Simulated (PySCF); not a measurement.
# Atomic calculation for Te²⁺

- system: Te²⁺, configuration 1s2 2s2 2p6 3s2 3p6 3d10 4s2 4p6 4d10 5s1 5p2 6s1, multiplicity 5.
- method: unrestricted PBE, aug-cc-pVDZ-PP with ECP28, scalar-relativistic core potential (PySCF)

**Input**
```python
from pyscf import gto, scf, dft, mp, cc
mol = gto.M(atom="Te 0 0 0", charge=2, spin=4, symmetry="D2h",
            basis="aug-cc-pVDZ-PP",
            ecp="aug-cc-pVDZ-PP")
mf = dft.UKS(mol, xc="PBE")
mf.irrep_nelec = {'Ag': (5, 3), 'B1g': (1, 1), 'B2g': (1, 1), 'B3g': (1, 1), 'B1u': (2, 1), 'B2u': (2, 1), 'B3u': (1, 1)}
mf.kernel()
```

The script is an equivalent of what the driver set up; the driver started from orbitals of its own, so the log can be shorter than this script's would be, and it computed the properties (radii, ⟨L²⟩, response) afterwards. It held the occupations shell by shell, which the script's counts by irreducible representation don't always enforce.

**The program's output (extracts)**
```
damping factor = 0
level_shift factor = 0
DIIS = <class 'pyscf.scf.diis.CDIIS'>
diis_start_cycle = 1
diis_space = 10
diis_damp = 0
SCF conv_tol = 1e-09
SCF conv_tol_grad = None
number electrons alpha = 13  beta = 9
XC functionals = PBE
    J. P. Perdew, K. Burke, and M. Ernzerhof.,  Phys. Rev. Lett. 77, 3865 (1996)
    J. P. Perdew, K. Burke, and M. Ernzerhof.,  Phys. Rev. Lett. 78, 1396 (1997)
    J. P. Perdew, K. Burke, and M. Ernzerhof.,  Phys. Rev. Lett. 77, 3865 (1996)
    J. P. Perdew, K. Burke, and M. Ernzerhof.,  Phys. Rev. Lett. 78, 1396 (1997)
cycle= 1 E= -266.155092687539  delta_E= -0.0048  |g|= 0.0159  |ddm|= 1.19
cycle= 2 E= -266.15524132539  delta_E= -0.000149  |g|= 0.00631  |ddm|= 0.308
cycle= 3 E= -266.155067450367  delta_E= 0.000174  |g|= 0.00333  |ddm|= 0.258
cycle= 4 E= -266.154973951029  delta_E= 9.35e-05  |g|= 0.000234  |ddm|= 0.0949
cycle= 5 E= -266.154973984542  delta_E= -3.35e-08  |g|= 0.000117  |ddm|= 0.00611
cycle= 6 E= -266.154973913107  delta_E= 7.14e-08  |g|= 3.81e-06  |ddm|= 0.00294
cycle= 7 E= -266.154973913122  delta_E= -1.49e-11  |g|= 6.91e-07  |ddm|= 5.92e-05
converged SCF energy = -266.154973913122  <S^2> = 6.0006448  2S+1 = 5.0002579
```

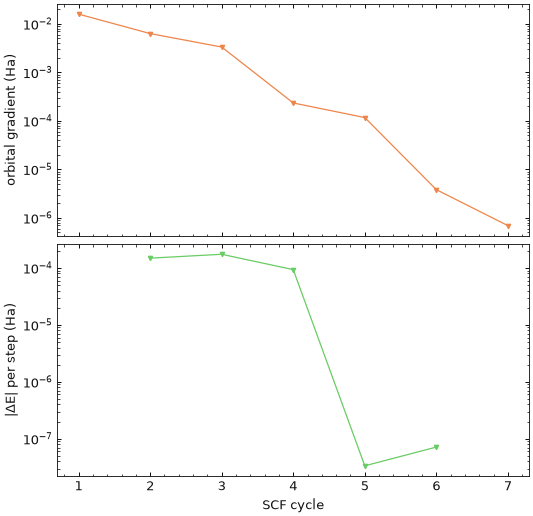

Fig. 1: Convergence: orbital gradient and change of the energy from step to step (the smallest changes aren't drawn) against the SCF cycle. The residual falls at every step. It goes from 0.016 to 6.9×10⁻⁷ in 7 steps.

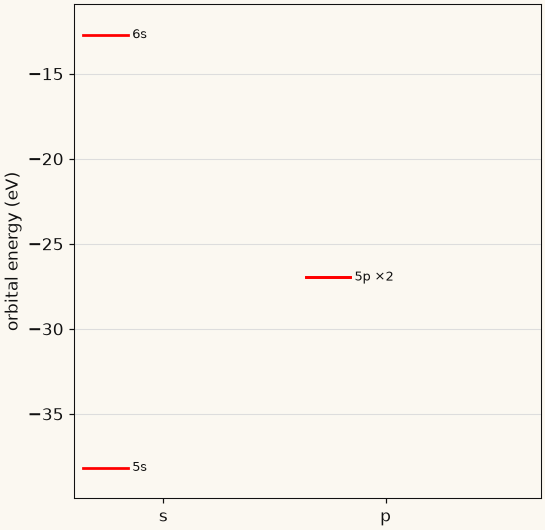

Fig. 2: Orbital energies of the mean field, from the top down to −38.2 eV, by angular momentum, α spin at the left of each column and β at the right; ×n counts the orbitals under one label. Empty levels that the record names by l alone aren't drawn. The highest filled orbital is 6s α at −12.7 eV, the lowest empty one s β at −35.2 eV.

**Results in brief**

| quantity | value |
| --- | --- |
| outcome | converged |
| total energy (valence electrons, under a core potential) | −266.154974 hartree |
| ⟨S²⟩ | 6.001 |
| ⟨L²⟩ | 2.06 |
| SCF iterations | 7 |
| hardware | 1 CPU thread, shared host |

**Notes**

The driver held the occupations shell by shell, and empty p and d levels lie below the filled 6s. The script shown fixes the counts by irreducible representation only, so by itself it can fall to another configuration. This is not the ground configuration of the species.
